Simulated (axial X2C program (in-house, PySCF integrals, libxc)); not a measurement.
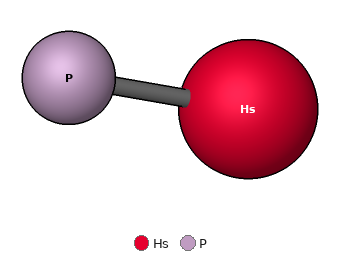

**Figure 1.** The molecule at the reference distance of 2.125 Å.

# Relativistic diatomic calculation, with input and output: HsP⁻

- system: HsP⁻, single determinant with Ω = 2. The distance is the PBE0 minimum at charge −1.
- method: expectation values, HF and Kohn-Sham, two-component X2C with atomic mean-field Coulomb and Gaunt terms, Hs dyall-acv3z, P dyall-av3z (cores contracted) (axial X2C program (in-house, PySCF integrals, libxc))

## Input file
```
{"zs": [108, 15], "q": -1, "bas": ["dyall-acv3z", "dyall-av3z"], "r0": 2.27, "levels": ["PBE0", "HF", "r2SCAN", "TPSSh", "BHandHLYP"], "nst": 3}
```

The line is the task of a batch: nuclear charges, charge, bases, the levels to run, a first guess of the distance and further settings. This report covers the levels named above. The log is that of the reference distance, started from orbitals converged before.

Launched within a batch (the task file carries these settings):
```bash
python <driver script> task.json out
```

## Output
```
two-component X2C + atomic mean field  PBE0
basis functions 292  fitting functions 1322  grid points 5083
iter        total energy     max residual
   1     -43118.516753942     3.88e-06
   2     -43118.516753944     1.02e-05
   3     -43118.516753946     4.33e-06
converged
one-electron -58867.79101351  Coulomb 16092.26433181  exact exchange -169.39798549  xc functional -522.38563991  nuclear repulsion 403.41980315  atomic mean-field constant -54.62625000
```

## Expectation values by level of theory

| quantity | PBE0 | HF | r2SCAN | TPSSh | BHandHLYP |
| --- | --- | --- | --- | --- | --- |
| effective field for an electron dipole moment (GV/cm) | 133 | 85.7 | 56.8 | 102 | 192 |
| field gradient at the first nucleus (a.u.) | 2.34 | 2.28 | 3.17 | 2.67 | 1.18 |
| field gradient at the second nucleus (a.u.) | −0.660 | −0.454 | −0.551 | −0.595 | −0.743 |
| A∥/gI, first nucleus (MHz) | −971 | −248 | −64.6 | −1020 | −1040 |
| A∥/gI, second nucleus (MHz) | −25.8 | −8.72 | −26.9 | −26.7 | −23.7 |

Each column comes from one determinant with 2 or more unpaired spinors, which can mix states, in a basis with contracted cores. The levels disagree widely: the effective field runs from 56.8 to 192 GV/cm, A∥/gI at the first nucleus runs from −1040 to −64.6 MHz, A∥/gI at the second nucleus runs from −26.9 to −8.72 MHz and the field gradient at the first nucleus runs from 1.18 to 3.17 a.u. They may not all have settled in the same state, and these values aren't reliable properties of the molecule.

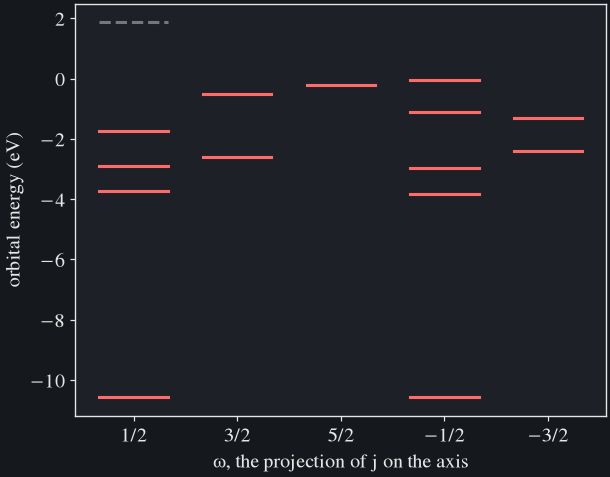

**Figure 2.** Orbital energies (PBE0) near the frontier at 2.12 Å, filled (solid) and empty (dashed). The highest filled spinor (−1/2; 40 % Hs p, 32 % P p) lies at −0.05 eV, the lowest empty one (1/2; 93 % Hs p, 4 % Hs s) at 1.86 eV.

## Results in brief

| quantity | value |
| --- | --- |
| outcome | converged; the levels of theory disagree widely |
| hardware | 1 thread of Arm Neoverse N1, 98 GiB of memory available, shared host |
| wall time | 27 s |
| peak memory | 0.59 GiB |
